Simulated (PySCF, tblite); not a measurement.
# C₅H₆O: protonation, NMR shifts, electronic excitations, part 2 of 4

tblite 0.8.0 and PySCF 2.14.0. Atoms count from 0.

### Step 9. Single point (C5H7O+, multiplicity 1): M06-2X/def2-TZVP

Geometry: PBE0-D3(BJ)/def2-SVP.

Job settings and geometry (Å):

```
{"job": {"kind": "sp", "xc": "M06-2X", "basis": "def2-TZVP", "grid": 3}, "charge": 1, "multiplicity": 1}
O     -1.399234    -1.917683    -0.848281
C     -0.609122    -1.174057    -0.052211
C     -1.043901     0.180512     0.361699
C      0.050396     1.011320     0.615902
C      1.321430     0.282942     0.473662
C      0.359286    -0.111831    -0.613933
H     -0.118197    -1.808541     0.697387
H     -2.006216     0.602270     0.045053
H     -0.032317     2.098497     0.518009
H      2.172721     0.912043     0.200865
H      1.563176    -0.524524     1.174991
H      0.379387     0.227451    -1.653361
H     -1.944353    -1.397028    -1.452097
```

The log of the run:

```text
coarse grid: 48384 points
cycle   1  E = -269.5054952086  dE =  1.817e+00  |g| = 6.351e-01  |ddm| = 2.662e+00
cycle   2  E = -269.4886033913  dE =  1.689e-02  |g| = 7.587e-01  |ddm| = 1.260e+00
cycle   3  E = -269.5936000814  dE = -1.050e-01  |g| = 6.297e-02  |ddm| = 6.337e-01
cycle   4  E = -269.5942595785  dE = -6.595e-04  |g| = 2.383e-02  |ddm| = 8.107e-02
cycle   5  E = -269.5943809310  dE = -1.214e-04  |g| = 5.994e-03  |ddm| = 2.605e-02
cycle   6  E = -269.5943888973  dE = -7.966e-06  |g| = 1.312e-03  |ddm| = 5.329e-03
final grid: 153328 points
cycle   7  E = -269.5952374052  dE = -9.222e-06  |g| = 1.225e-03  |ddm| = 1.728e-02
cycle   8  E = -269.5952375026  dE = -9.744e-08  |g| = 1.074e-03  |ddm| = 2.162e-03
cycle   9  E = -269.5952377600  dE = -2.573e-07  |g| = 1.753e-04  |ddm| = 7.990e-04
cycle  10  E = -269.5952377666  dE = -6.578e-09  |g| = 8.365e-05  |ddm| = 2.078e-04
converged SCF energy = -269.5952377666
```

Wall time 27 s (1 thread of AMD EPYC 7R43, shared host); peak memory 0.68 GiB.

### Step 10. Optimising the geometry with GFN2-xTB

This step treats C₅H₇O+ (triplet).

Job settings and geometry (Å):

```
{"job": {"kind": "relax", "xc": "GFN2-xTB", "basis": "xTB"}, "charge": 1, "multiplicity": 3}
O     -1.383000    -1.923800    -0.853600
C     -0.619900    -1.165400    -0.075200
C     -1.026500     0.172900     0.364900
C      0.047900     1.025900     0.595300
C      1.318200     0.279100     0.485000
C      0.348300    -0.113600    -0.622700
H     -0.117800    -1.802700     0.686400
H     -1.994800     0.611300     0.050100
H     -0.023300     2.091700     0.516800
H      2.163400     0.909400     0.206200
H      1.556300    -0.528500     1.168100
H      0.370900     0.220700    -1.653500
H     -1.955500    -1.394700    -1.435500
```

The log of the run:

```text
step      E/eV     max force
  0    -479.36304    6.704
  1    -479.83374    2.351
  2    -480.02493    2.186
  3    -480.33168    2.445
  4    -480.49631    1.587
  5    -480.70993    1.242
  6    -480.84958    0.893
  7    -480.88075    0.637
  8    -480.95260    0.964
  9    -481.01293    0.996
 10    -481.10959    1.040
 11    -481.17227    0.795
 12    -481.23234    0.695
 13    -481.27743    0.863
 14    -481.33525    0.946
 15    -481.38865    0.680
 16    -481.43785    0.765
 17    -481.47475    0.777
 18    -481.50831    0.544
 19    -481.53464    0.460
 20    -481.56246    0.407
 21    -481.58183    0.367
 22    -481.59637    0.277
 23    -481.60333    0.357
 24    -481.61101    0.247
 25    -481.61661    0.227
 26    -481.62554    0.205
 27    -481.62909    0.185
 28    -481.63557    0.143
 29    -481.63797    0.095
 30    -481.63977    0.102
 31    -481.64157    0.124
 32    -481.64419    0.158
 33    -481.64690    0.154
 34    -481.64882    0.102
 35    -481.64987    0.075
 36    -481.65055    0.076
 37    -481.65136    0.077
 38    -481.65236    0.081
 39    -481.65355    0.102
 40    -481.65476    0.091
 41    -481.65586    0.111
 42    -481.65667    0.100
 43    -481.65712    0.054
 44    -481.65742    0.040
 45    -481.65766    0.038
 46    -481.65791    0.054
 47    -481.65824    0.059
 48    -481.65867    0.062
 49    -481.65912    0.060
 50    -481.65947    0.034
 51    -481.65967    0.027
 52    -481.65979    0.034
 53    -481.65990    0.034
 54    -481.66002    0.030
 55    -481.66013    0.033
 56    -481.66020    0.022
 57    -481.66026    0.019
 58    -481.66032    0.022
 59    -481.66037    0.023
 60    -481.66040    0.017
 61    -481.66042    0.015
 62    -481.66044    0.014
 63    -481.66048    0.018
 64    -481.66053    0.020
 65    -481.66057    0.021
 66    -481.66061    0.014
 67    -481.66063    0.012
 68    -481.66064    0.009
```

Step by step: (not every step is listed)

```csv
step,energy from step 0 (eV),largest force (eV/Å)
0,0.0000,6.7037
1,-0.4707,2.3513
2,-0.6619,2.1860
3,-0.9686,2.4446
4,-1.1333,1.5868
5,-1.3469,1.2416
6,-1.4865,0.8927
7,-1.5177,0.6365
8,-1.5896,0.9640
13,-1.9144,0.8634
18,-2.1453,0.5436
23,-2.2403,0.3573
28,-2.2725,0.1429
33,-2.2839,0.1538
38,-2.2893,0.0810
43,-2.2941,0.0542
48,-2.2956,0.0620
53,-2.2969,0.0336
58,-2.2973,0.0224
63,-2.2974,0.0185
64,-2.2975,0.0196
65,-2.2975,0.0209
66,-2.2976,0.0143
67,-2.2976,0.0119
68,-2.2976,0.0095
```

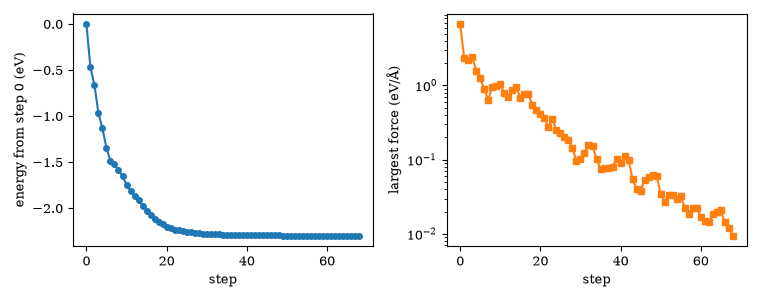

Energy and force, step by step.

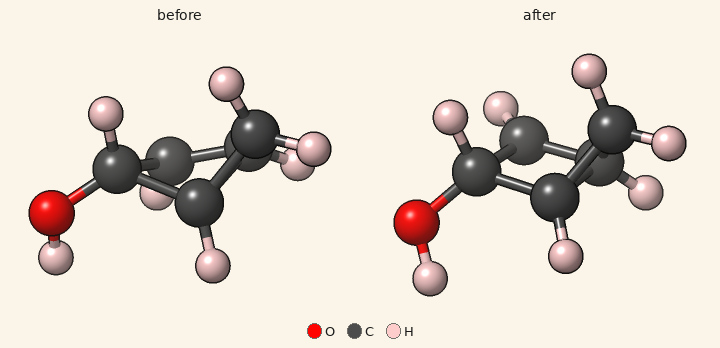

Before and after, at one scale.

Close pairs (by a distance rule), those that changed most:

```csv
bond,before (Å),after (Å),change (Å)
C2–C5,1.717,2.137,+0.420
C1–C2,1.466,1.573,+0.106
C3–C5,1.695,1.597,-0.098
C2–C3,1.391,1.434,+0.043
C2–H7,1.109,1.069,-0.039
C1–C5,1.531,1.505,-0.026
C4–C5,1.524,1.499,-0.025
C3–C4,1.478,1.500,+0.023
```

The final coordinates are the input of the step that follows.

### Step 11. Vibrational analysis with GFN2-xTB

Job settings and geometry (Å):

```
{"job": {"kind": "ir", "xc": "GFN2-xTB", "basis": "xTB"}, "charge": 1, "multiplicity": 3}
O     -1.560865    -1.596779    -1.013277
C     -0.680575    -1.036027    -0.170732
C     -1.150271     0.208819     0.667629
C     -0.023426     1.000435     0.266911
C      1.295588     0.321942     0.491520
C      0.480327    -0.206556    -0.649721
H     -0.433101    -1.803508     0.591633
H     -1.967445     0.256269     1.355854
H     -0.095727     2.026117    -0.074261
H      2.173809     0.890041     0.216219
H      1.417803    -0.297449     1.369602
H      0.753079    -0.101099    -1.688803
H     -1.524916    -1.279862    -1.930344
```

The log of the run:

```text
mode    cm-1     km/mol
  1     189.4     11.37
  2     222.3     48.98
  3     329.0      6.40
  4     380.1    195.43
  5     430.6     12.07
  6     487.7      1.65
  7     579.6     27.94
  8     698.9     21.35
  9     795.1     22.25
 10     820.9     20.44
 11     849.5     10.20
 12     874.4     46.08
 13     928.6      4.83
 14     947.0      9.34
 15     971.5      9.57
 16    1000.0     26.57
 17    1031.7     81.48
 18    1061.7     14.58
 19    1096.9      2.95
 20    1129.7     96.57
 21    1142.1     34.01
 22    1226.9      2.12
 23    1244.9     36.09
 24    1271.3     14.07
 25    1315.3    134.80
 26    1421.3      6.41
 27    2741.5     46.19
 28    3014.9     35.92
 29    3069.6     11.64
 30    3084.4      0.77
 31    3099.0     10.89
 32    3156.6     56.03
 33    3411.1    121.95
ZPE 263.320  H(298)-E 281.782  G(298)-E 184.813 kJ/mol  S 325.23 J/(mol K)
```

Which atoms move in the most intense modes:

```csv
cm⁻¹,km/mol,atoms
222,49.0,"H7 59 %, H12 15 %"
380,195.4,"H12 62 %, H7 24 %"
1032,81.5,"H11 28 %, H12 22 %, C5 12 %, C1 11 %"
1130,96.6,"H6 44 %, H12 24 %"
1315,134.8,"C1 43 %, C5 21 %"
2742,46.2,H6 93 %
3157,56.0,H7 92 %
3411,122.0,H12 94 %
```

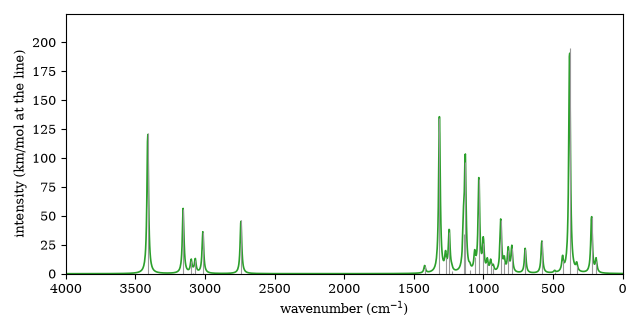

The infrared spectrum from these modes, unscaled. Lines are broadened to a width of 14 cm⁻¹ (Lorentzian).

### Step 12. Relaxing the molecule at PBE0-D3(BJ)/def2-SVP

This step treats C₅H₇O+ (triplet).

The job, as its differences from that of step 11:

```diff
@@ -1,2 +1,2 @@
-{"job": {"kind": "ir", "xc": "GFN2-xTB", "basis": "xTB"}, "charge": 1, "multiplicity": 3}
+{"job": {"xc": "PBE0", "basis": "def2-SVP", "d3": "d3bj", "grid": 1, "kind": "geom"}, "charge": 1, "multiplicity": 3}
 O     -1.560865    -1.596779    -1.013277
```

The log of the run:

```text
step   0  E = -269.00477691  max force = 0.025501
step   1  E = -269.01043053  max force = 0.008222
step   2  E = -269.01078034  max force = 0.001273
step   3  E = -269.01082135  max force = 0.001109
step   4  E = -269.01084020  max force = 0.000477
step   5  E = -269.01083920  max force = 0.000173
optimisation converged
```

It took 57 s on 1 thread of AMD EPYC 7R43, shared host; peak memory 0.56 GiB.

The steps of the relaxation:

```csv
step,energy from step 0 (eV),largest force component (eV/Å)
0,0.0000,1.3113
1,-0.1538,0.4228
2,-0.1634,0.0655
3,-0.1645,0.0570
4,-0.1650,0.0245
5,-0.1650,0.0089
```

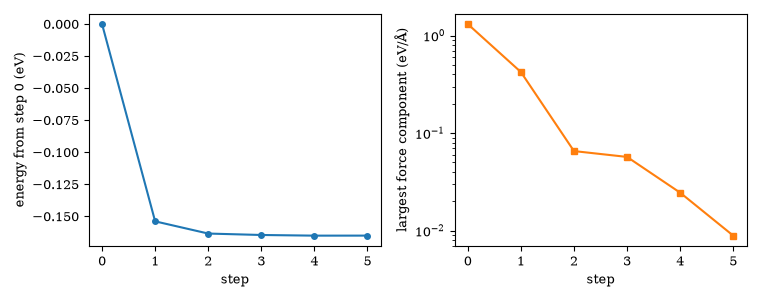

Energy and force, step by step.

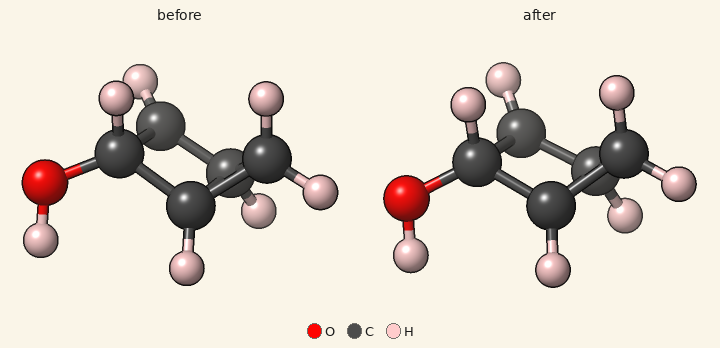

The geometry before (left) and after (right).

Distances of close pairs at the start and the end, largest changes first:

```csv
bond,before (Å),after (Å),change (Å)
C3–C5,1.597,1.685,+0.088
C1–C2,1.573,1.623,+0.050
C2–H7,1.069,1.095,+0.026
C3–C4,1.500,1.476,-0.024
C1–C5,1.505,1.488,-0.017
C3–H8,1.083,1.100,+0.016
C5–H11,1.079,1.095,+0.016
C4–H10,1.081,1.097,+0.015
```

The end geometry stands in the next job.

```csv
at the end point,value
point group (found at 0.08 Å tolerance),C1
"rotational constants (GHz, main isotopes)","8.163, 3.199, 2.688"
⟨S²⟩,2.007
```

### Step 13. Single point (C5H7O+ (triplet)): M06-2X/def2-TZVP

Geometry: PBE0-D3(BJ)/def2-SVP.

Job settings and geometry (Å):

```
{"job": {"kind": "sp", "xc": "M06-2X", "basis": "def2-TZVP", "grid": 3}, "charge": 1, "multiplicity": 3}
O     -1.586577    -1.441192    -1.200664
C     -0.729111    -1.002192    -0.275611
C     -1.184734     0.279989     0.608404
C      0.045019     0.999024     0.360803
C      1.270211     0.206794     0.585896
C      0.526816    -0.282471    -0.622043
H     -0.607210    -1.789381     0.503944
H     -1.906860     0.216917     1.429534
H      0.066668     2.000763    -0.092122
H      2.213155     0.713135     0.356895
H      1.297626    -0.467535     1.450451
H      0.846244    -0.076482    -1.649119
H     -1.513188    -0.974717    -2.047068
```

The log of the run:

```text
coarse grid: 48384 points
cycle   1  E = -269.3869978113  dE =  1.644e+00  |g| = 4.416e-01  |ddm| = 1.960e+00
cycle   2  E = -269.3335216136  dE =  5.348e-02  |g| = 6.214e-01  |ddm| = 9.421e-01
cycle   3  E = -269.4788060599  dE = -1.453e-01  |g| = 6.932e-02  |ddm| = 4.679e-01
cycle   4  E = -269.4808775268  dE = -2.071e-03  |g| = 3.676e-02  |ddm| = 8.933e-02
cycle   5  E = -269.4816041558  dE = -7.266e-04  |g| = 9.371e-03  |ddm| = 4.407e-02
cycle   6  E = -269.4817015408  dE = -9.739e-05  |g| = 4.691e-03  |ddm| = 1.689e-02
cycle   7  E = -269.4817250702  dE = -2.353e-05  |g| = 1.978e-03  |ddm| = 9.749e-03
cycle   8  E = -269.4817293796  dE = -4.309e-06  |g| = 6.094e-04  |ddm| = 4.086e-03
final grid: 153328 points
cycle   9  E = -269.4826014531  dE = -1.258e-05  |g| = 9.842e-04  |ddm| = 1.344e-02
cycle  10  E = -269.4826018934  dE = -4.403e-07  |g| = 9.065e-04  |ddm| = 2.147e-03
cycle  11  E = -269.4826022712  dE = -3.778e-07  |g| = 2.122e-04  |ddm| = 7.540e-04
cycle  12  E = -269.4826023398  dE = -6.868e-08  |g| = 1.841e-04  |ddm| = 4.692e-04
cycle  13  E = -269.4826023648  dE = -2.494e-08  |g| = 6.192e-05  |ddm| = 2.246e-04
cycle  14  E = -269.4826023784  dE = -1.360e-08  |g| = 3.733e-05  |ddm| = 2.507e-04
cycle  15  E = -269.4826023810  dE = -2.640e-09  |g| = 1.860e-05  |ddm| = 1.087e-04
converged SCF energy = -269.4826023810
```

Run time: 68 s. Hardware: 1 thread of AMD EPYC 7R43, shared host; peak memory 0.86 GiB.

### Step 14. Single point (C₅H₆O): M06-2X/def2-TZVP in diethylether

Geometry: PBE0-D3(BJ)/def2-SVP.

Job settings and geometry (Å):

```
{"job": {"kind": "sp", "xc": "M06-2X", "basis": "def2-TZVP", "grid": 3, "solvent": "diethylether"}, "charge": 0, "multiplicity": 1}
O     -2.083025    -1.936360     0.609585
C     -1.026916    -1.409587     0.371155
C     -0.878018     0.054649     0.153027
C      0.329291     0.832813     0.597299
C      1.383312     0.197616    -0.247630
C      0.087100     0.639955    -0.840283
H     -0.090155    -2.016757     0.300696
H     -1.838850     0.576253     0.244441
H      0.356386     1.741153     1.196476
H      2.249962     0.826813    -0.479598
H      1.634183    -0.864767    -0.146471
H     -0.121398     1.359640    -1.629877
```

The log of the run:

```text
final grid: 143520 points
cycle   1  E = -269.2673557257  dE = -5.840e-04  |g| = 3.131e-02  |ddm| = 1.983e-01
cycle   2  E = -269.2672043962  dE =  1.513e-04  |g| = 4.466e-02  |ddm| = 7.998e-02
cycle   3  E = -269.2675437588  dE = -3.394e-04  |g| = 2.730e-03  |ddm| = 3.738e-02
cycle   4  E = -269.2675457657  dE = -2.007e-06  |g| = 1.423e-03  |ddm| = 5.765e-03
cycle   5  E = -269.2675463572  dE = -5.915e-07  |g| = 3.796e-04  |ddm| = 3.686e-03
cycle   6  E = -269.2675463923  dE = -3.509e-08  |g| = 1.248e-04  |ddm| = 1.003e-03
cycle   7  E = -269.2675463962  dE = -3.898e-09  |g| = 3.031e-05  |ddm| = 3.025e-04
converged SCF energy = -269.2675463962
```

It took 25 s on 1 thread of AMD EPYC 7R43, shared host; peak memory 0.71 GiB.

### Step 15. Single point (C5H7O+, multiplicity 1): M06-2X/def2-TZVP in diethylether

Geometry: PBE0-D3(BJ)/def2-SVP.

Job settings and geometry (Å):

```
{"job": {"kind": "sp", "xc": "M06-2X", "basis": "def2-TZVP", "grid": 3, "solvent": "diethylether"}, "charge": 1, "multiplicity": 1}
O     -1.399234    -1.917683    -0.848281
C     -0.609122    -1.174057    -0.052211
C     -1.043901     0.180512     0.361699
C      0.050396     1.011320     0.615902
C      1.321430     0.282942     0.473662
C      0.359286    -0.111831    -0.613933
H     -0.118197    -1.808541     0.697387
H     -2.006216     0.602270     0.045053
H     -0.032317     2.098497     0.518009
H      2.172721     0.912043     0.200865
H      1.563176    -0.524524     1.174991
H      0.379387     0.227451    -1.653361
H     -1.944353    -1.397028    -1.452097
```

The log of the run:

```text
final grid: 153328 points
cycle   1  E = -269.6720478380  dE = -7.617e-04  |g| = 2.458e-02  |ddm| = 2.817e-01
cycle   2  E = -269.6720494511  dE = -1.613e-06  |g| = 2.728e-02  |ddm| = 4.742e-02
cycle   3  E = -269.6721799342  dE = -1.305e-04  |g| = 2.385e-03  |ddm| = 1.899e-02
cycle   4  E = -269.6721812438  dE = -1.310e-06  |g| = 7.502e-04  |ddm| = 5.609e-03
cycle   5  E = -269.6721814208  dE = -1.770e-07  |g| = 3.657e-04  |ddm| = 2.073e-03
cycle   6  E = -269.6721814530  dE = -3.227e-08  |g| = 6.542e-05  |ddm| = 3.938e-04
cycle   7  E = -269.6721814544  dE = -1.360e-09  |g| = 2.281e-05  |ddm| = 1.246e-04
converged SCF energy = -269.6721814544
```

It took 30 s on 1 thread of AMD EPYC 7R43, shared host; peak memory 0.76 GiB.

### Step 16. Geometry optimisation with GFN2-xTB

This step treats C₅H₇O+, `[OH+]=C[C@H]1[C@H]2C[C@@H]12`.

Job settings and geometry (Å):

```
{"job": {"kind": "relax", "xc": "GFN2-xTB", "basis": "xTB"}, "charge": 1, "multiplicity": 1}
O     -2.066800    -1.942500     0.604300
C     -1.037600    -1.400900     0.348100
C     -0.860600     0.047000     0.156200
C      0.326800     0.847400     0.576700
C      1.380100     0.193800    -0.236300
C      0.076100     0.638200    -0.849100
H     -0.089700    -2.010900     0.289700
H     -1.827400     0.585300     0.249500
H      0.365400     1.734300     1.195200
H      2.240600     0.824100    -0.474300
H      1.627300    -0.868700    -0.153300
H     -0.129900     1.352900    -1.630000
H     -2.265300    -1.849600     1.597600
```

The log of the run:

```text
step      E/eV     max force
  0    -482.38551    8.374
  1    -482.72981    3.961
  2    -482.96031    1.792
  3    -483.02821    1.505
  4    -483.07554    0.994
  5    -483.30554    1.816
  6    -483.41511    2.248
  7    -483.56408    1.385
  8    -483.72383    0.877
  9    -483.78908    0.928
 10    -483.82097    0.840
 11    -483.84938    0.734
 12    -483.86774    0.382
 13    -483.88627    0.292
 14    -483.89637    0.286
 15    -483.90444    0.237
 16    -483.91024    0.229
 17    -483.91405    0.204
 18    -483.91750    0.145
 19    -483.92067    0.151
 20    -483.92362    0.137
 21    -483.92629    0.131
 22    -483.92865    0.110
 23    -483.93072    0.113
 24    -483.93248    0.128
 25    -483.93416    0.125
 26    -483.93606    0.105
 27    -483.93820    0.121
 28    -483.94031    0.111
 29    -483.94213    0.112
 30    -483.94362    0.110
 31    -483.94495    0.094
 32    -483.94617    0.083
 33    -483.94727    0.093
 34    -483.94840    0.100
 35    -483.94976    0.115
 36    -483.95128    0.108
 37    -483.95269    0.160
 38    -483.95374    0.076
 39    -483.95451    0.076
 40    -483.95503    0.065
 41    -483.95542    0.059
 42    -483.95576    0.047
 43    -483.95623    0.057
 44    -483.95684    0.065
 45    -483.95745    0.059
 46    -483.95789    0.065
 47    -483.95822    0.048
 48    -483.95853    0.063
 49    -483.95890    0.068
 50    -483.95919    0.046
 51    -483.95935    0.031
 52    -483.95944    0.026
 53    -483.95952    0.020
 54    -483.95957    0.017
 55    -483.95961    0.011
 56    -483.95963    0.011
 57    -483.95964    0.011
 58    -483.95966    0.008
```

Step by step: (not every step is listed)

```csv
step,energy from step 0 (eV),largest force (eV/Å)
0,0.0000,8.3742
1,-0.3443,3.9612
2,-0.5748,1.7921
3,-0.6427,1.5049
4,-0.6900,0.9942
5,-0.9200,1.8163
6,-1.0296,2.2485
7,-1.1786,1.3849
8,-1.3383,0.8775
12,-1.4822,0.3822
16,-1.5247,0.2290
20,-1.5381,0.1368
24,-1.5470,0.1280
28,-1.5548,0.1108
32,-1.5607,0.0831
36,-1.5658,0.1079
40,-1.5695,0.0646
44,-1.5713,0.0655
48,-1.5730,0.0628
52,-1.5739,0.0262
53,-1.5740,0.0199
54,-1.5741,0.0175
55,-1.5741,0.0115
56,-1.5741,0.0114
57,-1.5741,0.0112
58,-1.5741,0.0083
```

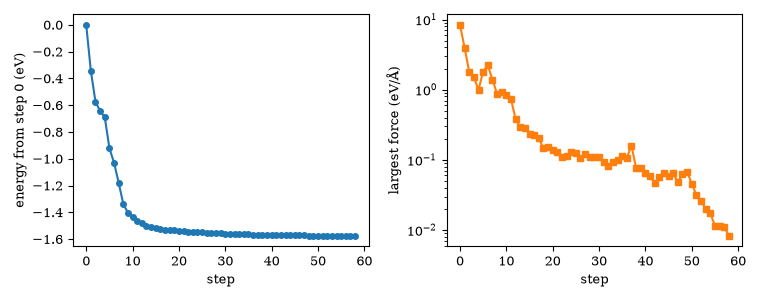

Energy and largest force along the relaxation.

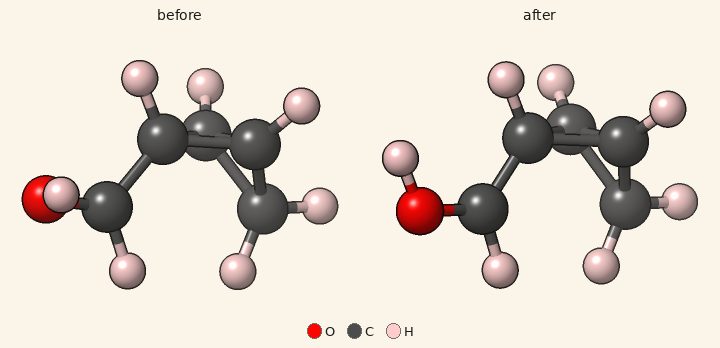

The geometry before (left) and after (right).

Distances of close pairs at the start and the end, largest changes first:

```csv
bond,before (Å),after (Å),change (Å)
O0–C1,1.191,1.266,+0.076
C1–C2,1.471,1.405,-0.066
C2–C3,1.492,1.554,+0.062
C2–C5,1.496,1.551,+0.055
C1–H6,1.129,1.090,-0.039
O0–H12,1.017,0.980,-0.037
C2–H7,1.110,1.089,-0.022
C3–C5,1.463,1.443,-0.020
```

The next job starts from the end point, and lists it.

(Continued in part 3 of 4.)
